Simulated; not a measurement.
## Geometry relaxation of CH6NOSi

- system: CH6NOSi, multiplicity 2
- method: r2SCAN/def2-SVP, UKS

Figures and captions count atoms from 1; the log counts them from 0 in places.

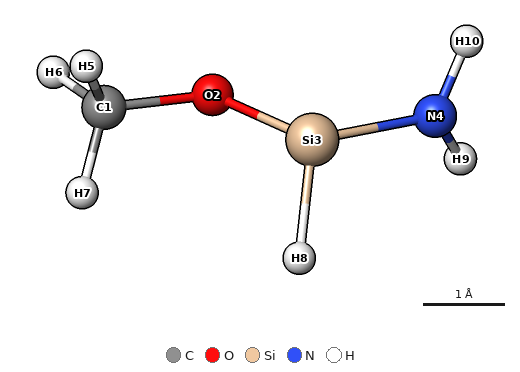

**Figure 1.** The starting structure (ball-and-stick view, seen at a tilt; atoms are numbered from 1 in the order of the input). Bond lengths as drawn: C–H 1.09 to 1.10 Å, C–O 1.41 Å, H–N 1.01 Å, H–Si 1.49 Å, N–Si 1.70 Å and O–Si 1.65 Å.

**Input**
```yaml
crystal:
  periodic: [false, false, false]
  atoms:
    - {symbol: C, position_ang: [-0.655300, 1.711900, 0.500200]}
    - {symbol: O, position_ang: [-0.610600, 0.508700, -0.227100]}
    - {symbol: Si, position_ang: [0.533800, -0.642700, 0.054300]}
    - {symbol: "N", position_ang: [0.344700, -2.006900, -0.943700]}
    - {symbol: H, position_ang: [0.258400, 2.302900, 0.362300]}
    - {symbol: H, position_ang: [-1.501500, 2.301200, 0.142400]}
    - {symbol: H, position_ang: [-0.790700, 1.531800, 1.573800]}
    - {symbol: H, position_ang: [0.421900, -1.079900, 1.472300]}
    - {symbol: H, position_ang: [-0.403400, -2.661100, -0.783300]}
    - {symbol: H, position_ang: [0.593600, -1.968000, -1.918400]}
basis:
  gaussian:
    orbitals: def2-SVP
magnetization:
  spin_polarized: true
  initial_magnetization: 1
hamiltonian:
  xc: r2scan
relax: {}
```

Run on 1 thread of AMD EPYC (Zen 5), 24 GiB of memory available, shared host.

Command:
```bash
dft run in.yaml --threads 1 --pin off --max-ram 3480MiB --events-out events.jsonl --progress --plain --runs-dir runs
```

**Output**
```
The last accepted step is kept in runs//last_step.txt (removed where the run ends without a failure and the disk answers)
Functional definition: r2SCAN
  name "r2SCAN"
  parameter k0 = 0.174
  parameter k1 = 0.065
  parameter a1 = 4.9479
  exchange = r2scan_x(k0 = k0, k1 = k1, a1 = a1)
  correlation = r2scan_c
1017 factors; their error is unknown
mean field evaluation 1: about -12530.0775 eV, gradient 5.0e1 eV
mean field evaluation 2: about -12503.9036 eV, gradient 8.6e1 eV
mean field evaluation 4: about -12540.0081 eV, gradient 5.1e0 eV
mean field evaluation 8: about -12540.1218 eV, gradient 1.9e-1 eV
mean field evaluation 16: about -12540.0622 eV, gradient 1.8e-4 eV
mean field -12540.06219438 eV, -460.8387856839 hartree, gradient 3.9e-5 eV, S^2 0.752103; 0 other end points of the search recorded, 0 dependent functions left out
the calculation of the forces begins
reference -12540.06220606 eV, -460.8387861133 hartree; 21, 20 occupied and 69, 70 virtual orbitals, 1017 factors
relax step   1: F+E_penalty+E_count = -12540.06219438 eV  Δ(F+E_penalty+E_count) = +0.000e0 eV  max|allowed force component| = 8.079e-1 eV/Å  Δτ_max = 0.0000 Å  (31 SCF iters, accepted)
these checks for a lower state are left out or cut short: starts, cluster_reference, orbital_swaps, neighbouring_geometries, increment
1017 factors; their error is unknown
mean field -12540.09301719 eV, -460.8399184014 hartree, gradient 1.6e-5 eV, S^2 0.752154; 0 other end points of the search recorded, 0 dependent functions left out
[... from here on the field's lines of each further geometry are left out, up to the last ...]
relax step   2: F+E_penalty+E_count = -12540.09301719 eV  Δ(F+E_penalty+E_count) = -3.082e-2 eV  max|allowed force component| = 4.431e-1 eV/Å  Δτ_max = 0.0409 Å  (33 SCF iters, accepted)
relax step   3: F+E_penalty+E_count = -12540.10473921 eV  Δ(F+E_penalty+E_count) = -1.172e-2 eV  max|allowed force component| = 1.281e-1 eV/Å  Δτ_max = 0.0694 Å  (33 SCF iters, accepted)
relax step   4: F+E_penalty+E_count = -12540.10541067 eV  Δ(F+E_penalty+E_count) = -6.715e-4 eV  max|allowed force component| = 1.218e-1 eV/Å  Δτ_max = 0.0247 Å  (34 SCF iters, accepted)
relax step   5: F+E_penalty+E_count = -12540.10838222 eV  Δ(F+E_penalty+E_count) = -2.972e-3 eV  max|allowed force component| = 5.407e-2 eV/Å  Δτ_max = 0.0475 Å  (33 SCF iters, accepted)
relax step   6: F+E_penalty+E_count = -12540.11004766 eV  Δ(F+E_penalty+E_count) = -1.665e-3 eV  max|allowed force component| = 2.565e-1 eV/Å  Δτ_max = 0.1021 Å  (33 SCF iters, accepted)
relax step   7: F+E_penalty+E_count = -12540.11188994 eV  Δ(F+E_penalty+E_count) = -1.842e-3 eV  max|allowed force component| = 1.255e-1 eV/Å  Δτ_max = 0.0124 Å  (33 SCF iters, accepted)
relax step   8: F+E_penalty+E_count = -12540.11322414 eV  Δ(F+E_penalty+E_count) = -1.334e-3 eV  max|allowed force component| = 1.838e-1 eV/Å  Δτ_max = 0.1555 Å  (34 SCF iters, accepted)
relax step   9: F+E_penalty+E_count = -12540.11589364 eV  Δ(F+E_penalty+E_count) = -2.669e-3 eV  max|allowed force component| = 2.422e-1 eV/Å  Δτ_max = 0.0682 Å  (32 SCF iters, accepted)
relax step  10: F+E_penalty+E_count = -12540.09874938 eV  Δ(F+E_penalty+E_count) = +1.714e-2 eV  max|allowed force component| = 1.332e0 eV/Å  Δτ_max = 0.1795 Å  (34 SCF iters, rejected (line search))
relax step  11: F+E_penalty+E_count = -12540.12183552 eV  Δ(F+E_penalty+E_count) = -5.942e-3 eV  max|allowed force component| = 9.467e-2 eV/Å  Δτ_max = 0.0897 Å  (33 SCF iters, accepted)
relax step  12: F+E_penalty+E_count = -12540.12011649 eV  Δ(F+E_penalty+E_count) = +1.719e-3 eV  max|allowed force component| = 7.286e-1 eV/Å  Δτ_max = 0.0976 Å  (33 SCF iters, rejected (line search))
relax step  13: F+E_penalty+E_count = -12540.12439105 eV  Δ(F+E_penalty+E_count) = -2.556e-3 eV  max|allowed force component| = 1.092e-1 eV/Å  Δτ_max = 0.0487 Å  (33 SCF iters, accepted)
relax step  14: F+E_penalty+E_count = -12540.12639168 eV  Δ(F+E_penalty+E_count) = -2.001e-3 eV  max|allowed force component| = 1.864e-1 eV/Å  Δτ_max = 0.0489 Å  (32 SCF iters, accepted)
relax step  15: F+E_penalty+E_count = -12540.12734843 eV  Δ(F+E_penalty+E_count) = -9.568e-4 eV  max|allowed force component| = 3.610e-1 eV/Å  Δτ_max = 0.0736 Å  (32 SCF iters, accepted)
relax step  16: F+E_penalty+E_count = -12540.12833083 eV  Δ(F+E_penalty+E_count) = -9.824e-4 eV  max|allowed force component| = 1.935e-1 eV/Å  Δτ_max = 0.1125 Å  (33 SCF iters, accepted)
relax step  17: F+E_penalty+E_count = -12540.06614485 eV  Δ(F+E_penalty+E_count) = +6.219e-2 eV  max|allowed force component| = 9.802e-1 eV/Å  Δτ_max = 0.0928 Å  (32 SCF iters, rejected (line search))
relax step  18: F+E_penalty+E_count = -12540.13118832 eV  Δ(F+E_penalty+E_count) = -2.857e-3 eV  max|allowed force component| = 7.185e-2 eV/Å  Δτ_max = 0.0463 Å  (32 SCF iters, accepted)
relax step  19: F+E_penalty+E_count = -12540.13157681 eV  Δ(F+E_penalty+E_count) = -3.885e-4 eV  max|allowed force component| = 2.937e-2 eV/Å  Δτ_max = 0.0308 Å  (33 SCF iters, accepted)
relax step  20: F+E_penalty+E_count = -12540.13172266 eV  Δ(F+E_penalty+E_count) = -1.459e-4 eV  max|allowed force component| = 7.531e-3 eV/Å  Δτ_max = 0.0064 Å  (28 SCF iters, accepted)
relax step  21: F+E_penalty+E_count = -12540.13180913 eV  Δ(F+E_penalty+E_count) = -8.647e-5 eV  max|allowed force component| = 1.316e-2 eV/Å  Δτ_max = 0.0106 Å  (34 SCF iters, accepted)
relax step  22: F+E_penalty+E_count = -12540.13187300 eV  Δ(F+E_penalty+E_count) = -6.387e-5 eV  max|allowed force component| = 1.716e-2 eV/Å  Δτ_max = 0.0134 Å  (34 SCF iters, accepted)
relax step  23: F+E_penalty+E_count = -12540.13193435 eV  Δ(F+E_penalty+E_count) = -6.135e-5 eV  max|allowed force component| = 1.090e-2 eV/Å  Δτ_max = 0.0171 Å  (34 SCF iters, accepted)
relax step  24: F+E_penalty+E_count = -12540.13196854 eV  Δ(F+E_penalty+E_count) = -3.419e-5 eV  max|allowed force component| = 1.023e-2 eV/Å  Δτ_max = 0.0119 Å  (35 SCF iters, accepted)
the calculation of the forces begins
reference -12540.13199622 eV, -460.8413508543 hartree; 21, 20 occupied and 69, 70 virtual orbitals, 1017 factors
relax step  25: F+E_penalty+E_count = -12540.13198453 eV  Δ(F+E_penalty+E_count) = -1.600e-5 eV  max|allowed force component| = 6.872e-3 eV/Å  Δτ_max = 0.0074 Å  (27 SCF iters, accepted)
1017 factors; their error is unknown
mean field evaluation 192: about -12540.1889 eV, gradient 4.0e-1 eV
```

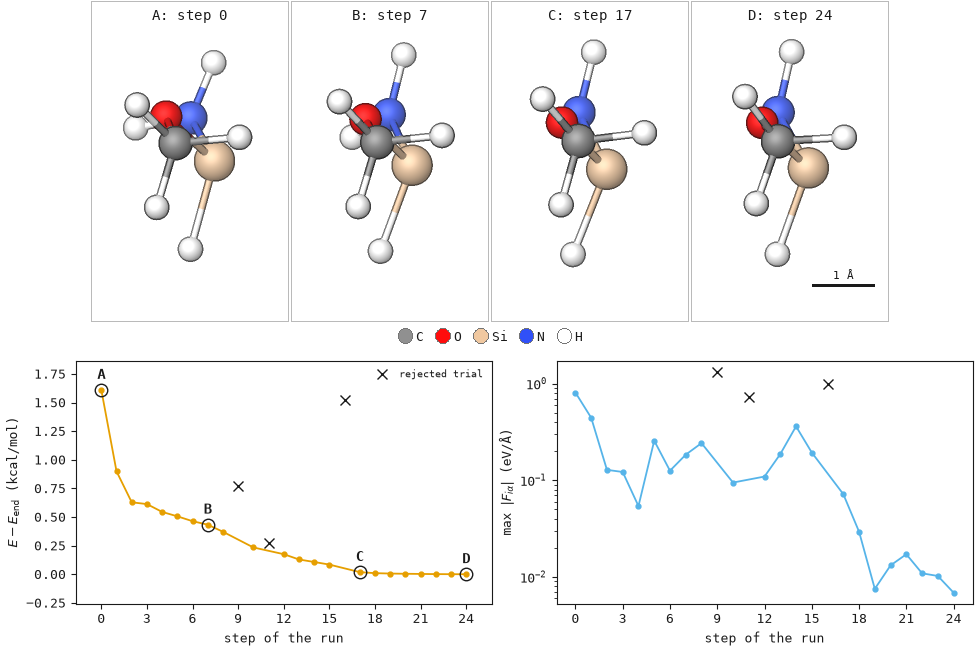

**Figure 2.** Frames of the relaxation (ball-and-stick view, seen at an oblique angle) above the curves, on which the letters mark them (the first geometry is step 0 here and step 1 in the log).

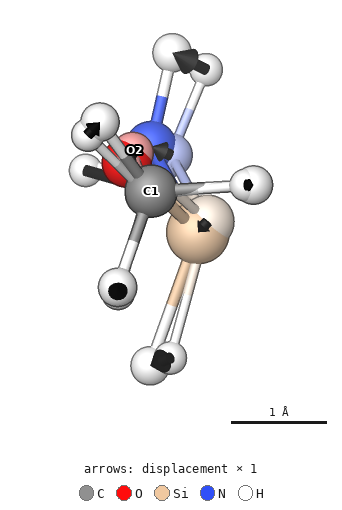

**Figure 3.** Start (faint) and end (solid) with the displacements as black arrows, at true length (ball-and-stick view, seen at an oblique angle). The two geometries are laid on each other by the best rigid fit. The largest move after the best rigid fit is that of H9, 0.83 Å. Largest moves by element: H 0.83 Å, N 0.24 Å, Si 0.15 Å, O 0.12 Å, C 0.07 Å. Among the contacts that change: O2–Si3 1.648 → 1.675 Å, Si3–N4 1.701 → 1.728 Å, Si3–H8 1.488 → 1.511 Å, C1–H6 1.091 → 1.101 Å. Among the angles that change: O2–Si3–N4 112.5° → 105.7°, O2–Si3–H8 108.4° → 112.4°, N4–Si3–H8 108.4° → 105.2°. Over 24 geometry steps the energy falls by 1.61 kcal/mol. The largest force component goes from 0.81 to 0.0069 eV/Å. The line search rejected the trial steps at points 9, 11, 16 (counted from 0) and went back. (Atoms are counted from 1 in the order of the input.)

```
mean field -12540.13198453 eV, -460.8413504249 hartree, gradient 1.8e-5 eV, S^2 0.752626; 1 other end points of the search recorded, 0 dependent functions left out
the calculation of the forces begins
reference -12540.13199622 eV, -460.8413508543 hartree; 21, 20 occupied and 69, 70 virtual orbitals, 1017 factors
Total energy: -12540.13199622 eV, -460.8413508543 hartree
Atom 0 at    -0.625851     1.779522     0.476186 Å, force    -0.002048     0.006872     0.001432 eV/Å
Atom 1 at    -0.652494     0.504641    -0.120115 Å, force     0.001041    -0.001003     0.001110 eV/Å
Atom 2 at     0.454017    -0.716794     0.177508 Å, force    -0.001864    -0.002687    -0.003031 eV/Å
Atom 3 at     0.109276    -1.951362    -0.981095 Å, force     0.004108    -0.000399     0.003542 eV/Å
Atom 4 at     0.354173     2.279089     0.356902 Å, force    -0.005010    -0.002290     0.000979 eV/Å
Atom 5 at    -1.390967     2.407339    -0.007240 Å, force     0.004766    -0.003294     0.003152 eV/Å
Atom 6 at    -0.857043     1.733984     1.557570 Å, force     0.001527     0.000390    -0.005943 eV/Å
Atom 7 at     0.244341    -1.368598     1.524975 Å, force    -0.000002    -0.000140    -0.001604 eV/Å
Atom 8 at     0.377387    -2.909205    -0.775287 Å, force    -0.001771     0.002159    -0.000887 eV/Å
Atom 9 at     0.178060    -1.760716    -1.976605 Å, force    -0.000748     0.000393     0.001251 eV/Å
Dipole moment:     0.167004    -0.046432    -0.112977 e Å
```

**Trajectory as extended XYZ (Å, eV, eV/Å), 10 of the 25 frames kept, from step=1 to step=25**
```
10
Properties=species:S:1:pos:R:3:forces:R:3 step=1 energy=-12540.06219
C    -0.6553    1.7119    0.5002   -0.0537  -0.1234  -0.1447
O    -0.6106    0.5087   -0.2271   -0.5562   0.5563  -0.2239
Si    0.5338   -0.6427    0.0543    0.8079  -0.2237   0.1703
N     0.3447   -2.0069   -0.9437    0.1637  -0.0880  -0.0111
H     0.2584    2.3029    0.3623    0.2301   0.1852  -0.0177
H    -1.5015    2.3012    0.1424   -0.2488   0.1979  -0.0800
H    -0.7907    1.5318    1.5738   -0.0370  -0.0217   0.3297
H     0.4219   -1.0799    1.4723   -0.0432  -0.1071   0.2770
H    -0.4034   -2.6611   -0.7833   -0.3206  -0.3741   0.0575
H     0.5936   -1.9680   -1.9184    0.0578  -0.0014  -0.3572
10
Properties=species:S:1:pos:R:3:forces:R:3 step=4 energy=-12540.10541
C    -0.6555    1.7367    0.4994    0.0004   0.0454   0.0192
O    -0.5530    0.5496   -0.2512    0.0407   0.0617   0.0276
Si    0.5806   -0.6530    0.0570   -0.1218  -0.0590  -0.0229
N     0.3279   -2.0103   -0.9631    0.0894   0.0132  -0.0611
H     0.2514    2.3654    0.4126   -0.0170  -0.0151  -0.0027
H    -1.5093    2.3220    0.1214    0.0132  -0.0271   0.0016
H    -0.8290    1.5365    1.5757    0.0072  -0.0016  -0.0319
H     0.3997   -1.1325    1.4721    0.0137   0.0034   0.0162
H    -0.3360   -2.7428   -0.7307    0.0124  -0.0182   0.0086
H     0.5141   -1.9736   -1.9603   -0.0384  -0.0026   0.0455
10
Properties=species:S:1:pos:R:3:forces:R:3 step=6 energy=-12540.11005
C    -0.6450    1.7562    0.4951    0.0007   0.0414   0.0236
O    -0.5571    0.5593   -0.2388    0.0463  -0.1148  -0.0180
Si    0.5483   -0.6688    0.0859   -0.0414   0.0598   0.0077
N     0.3382   -2.0022   -0.9757   -0.1780  -0.1873   0.0423
H     0.2575    2.3858    0.3786   -0.0041  -0.0137  -0.0044
H    -1.5095    2.3306    0.1258    0.0069  -0.0027   0.0038
H    -0.7951    1.5729    1.5772    0.0013   0.0033  -0.0078
H     0.3205   -1.1945    1.4800    0.0013  -0.0131  -0.0276
H    -0.2116   -2.8235   -0.7128    0.1818   0.2565  -0.1027
H     0.4447   -1.9179   -1.9824   -0.0148  -0.0294   0.0831
10
Properties=species:S:1:pos:R:3:forces:R:3 step=9 energy=-12540.11589
C    -0.6419    1.7754    0.4958    0.0351  -0.0558  -0.0314
O    -0.6293    0.5390   -0.1817    0.0021   0.0840   0.0006
Si    0.4935   -0.6741    0.1106   -0.0521  -0.0581  -0.0324
N     0.2354   -1.9603   -0.9971    0.0498   0.2422   0.0690
H     0.2905    2.3476    0.3317   -0.0039   0.0067   0.0158
H    -1.4815    2.3778    0.1150   -0.0087  -0.0217   0.0015
H    -0.7779    1.6453    1.5866   -0.0073   0.0310   0.0046
H     0.2785   -1.2670    1.4757    0.0029  -0.0258   0.0571
H    -0.0073   -2.8990   -0.7191   -0.0283  -0.2074   0.1063
H     0.4307   -1.8868   -1.9847    0.0105   0.0049  -0.1911
10
Properties=species:S:1:pos:R:3:forces:R:3 step=12 energy=-12540.12012 accepted=F
C    -0.6306    1.7884    0.4903    0.0133  -0.0065   0.0139
O    -0.6309    0.5412   -0.1621    0.0538  -0.0677  -0.0018
Si    0.4672   -0.6950    0.1364   -0.0598   0.1061   0.0711
N     0.1714   -1.9456   -1.0055   -0.0348  -0.7286   0.1556
H     0.3058    2.3515    0.3178   -0.0007  -0.0019  -0.0035
H    -1.4672    2.3867    0.0973   -0.0009   0.0077  -0.0078
H    -0.7706    1.6876    1.5840    0.0002  -0.0046  -0.0076
H     0.2185   -1.3348    1.4818    0.0102   0.0092  -0.0097
H     0.1761   -2.9328   -0.7078    0.0226   0.6863  -0.2226
H     0.3512   -1.8494   -1.9993   -0.0039   0.0001   0.0123
10
Properties=species:S:1:pos:R:3:forces:R:3 step=14 energy=-12540.12639
C    -0.6303    1.7858    0.4893    0.0117   0.0053   0.0093
O    -0.6276    0.5382   -0.1616   -0.0204   0.0060  -0.0250
Si    0.4672   -0.6946    0.1381    0.0072  -0.0039   0.0442
N     0.1672   -1.9476   -1.0027   -0.0226  -0.1864   0.0209
H     0.3071    2.3480    0.3199    0.0013   0.0017  -0.0007
H    -1.4649    2.3845    0.0923    0.0017   0.0022  -0.0047
H    -0.7746    1.6849    1.5822   -0.0016   0.0003  -0.0004
H     0.2225   -1.3310    1.4846    0.0051   0.0002   0.0076
H     0.1774   -2.9239   -0.7136    0.0232   0.1667  -0.0486
H     0.3469   -1.8463   -1.9958   -0.0057   0.0079  -0.0025
10
Properties=species:S:1:pos:R:3:forces:R:3 step=17 energy=-12540.06615 accepted=F
C    -0.6203    1.7878    0.4652   -0.1133   0.1570   0.0696
O    -0.6238    0.5154   -0.1210   -0.1595  -0.1598   0.0198
Si    0.4174   -0.7415    0.2407    0.2738  -0.3644  -0.8810
N     0.1348   -1.9381   -1.0231   -0.0188   0.4023   0.9802
H     0.3222    2.3284    0.3074    0.2737   0.0751  -0.1468
H    -1.4305    2.3924    0.0276   -0.0217  -0.0670  -0.0391
H    -0.7808    1.7504    1.5522   -0.1178  -0.0580   0.2380
H     0.1963   -1.4202    1.5881   -0.2066   0.0122  -0.2962
H     0.3776   -2.8904   -0.7790    0.0225  -0.2063  -0.0814
H     0.1978   -1.7861   -2.0254    0.0677   0.2089   0.1368
10
Properties=species:S:1:pos:R:3:forces:R:3 step=20 energy=-12540.13172
C    -0.6208    1.7809    0.4743   -0.0069   0.0041  -0.0061
O    -0.6441    0.5109   -0.1329    0.0040  -0.0034   0.0075
Si    0.4457   -0.7206    0.1870   -0.0021  -0.0024  -0.0029
N     0.1211   -1.9487   -0.9833   -0.0042  -0.0045  -0.0072
H     0.3391    2.3059    0.3111    0.0007  -0.0013   0.0022
H    -1.4242    2.3916    0.0333    0.0027   0.0038   0.0003
H    -0.7981    1.7235    1.5652   -0.0002  -0.0021  -0.0006
H     0.1945   -1.3736    1.5267    0.0026   0.0010  -0.0017
H     0.3619   -2.9124   -0.7718    0.0023   0.0003   0.0053
H     0.2158   -1.7596   -1.9768    0.0011   0.0046   0.0033
10
Properties=species:S:1:pos:R:3:forces:R:3 step=22 energy=-12540.13187
C    -0.6229    1.7805    0.4747    0.0046  -0.0011   0.0024
O    -0.6463    0.5088   -0.1289    0.0003  -0.0050   0.0056
Si    0.4483   -0.7206    0.1830   -0.0002   0.0172  -0.0022
N     0.1134   -1.9510   -0.9824   -0.0006   0.0057   0.0032
H     0.3455    2.2956    0.3296   -0.0048  -0.0020   0.0021
H    -1.4112    2.3987    0.0169    0.0048  -0.0052   0.0012
H    -0.8217    1.7264    1.5622   -0.0006   0.0019  -0.0071
H     0.2145   -1.3715    1.5267   -0.0028  -0.0012   0.0000
H     0.3709   -2.9108   -0.7727   -0.0006  -0.0010  -0.0085
H     0.2003   -1.7583   -1.9762   -0.0001  -0.0093   0.0032
10
Properties=species:S:1:pos:R:3:forces:R:3 step=25 energy=-12540.13198
C    -0.6259    1.7795    0.4762   -0.0020   0.0069   0.0014
O    -0.6525    0.5046   -0.1201    0.0010  -0.0010   0.0011
Si    0.4540   -0.7168    0.1775   -0.0019  -0.0027  -0.0030
N     0.1093   -1.9514   -0.9811    0.0041  -0.0004   0.0035
H     0.3542    2.2791    0.3569   -0.0050  -0.0023   0.0010
H    -1.3910    2.4073   -0.0072    0.0048  -0.0033   0.0032
H    -0.8570    1.7340    1.5576    0.0015   0.0004  -0.0059
H     0.2443   -1.3686    1.5250    0.0000  -0.0001  -0.0016
H     0.3774   -2.9092   -0.7753   -0.0018   0.0022  -0.0009
H     0.1781   -1.7607   -1.9766   -0.0007   0.0004   0.0013
```

**Results in brief**

```tsv
quantity	value
outcome	converged
total energy	−460.841351 hartree
basis functions	90
largest force	0.007 eV/Å
⟨S²⟩	0.753
SCF solution under orbital rotations	stable
dipole moment	0.99 D
wall time	69 s
peak memory	0.23 GiB
```
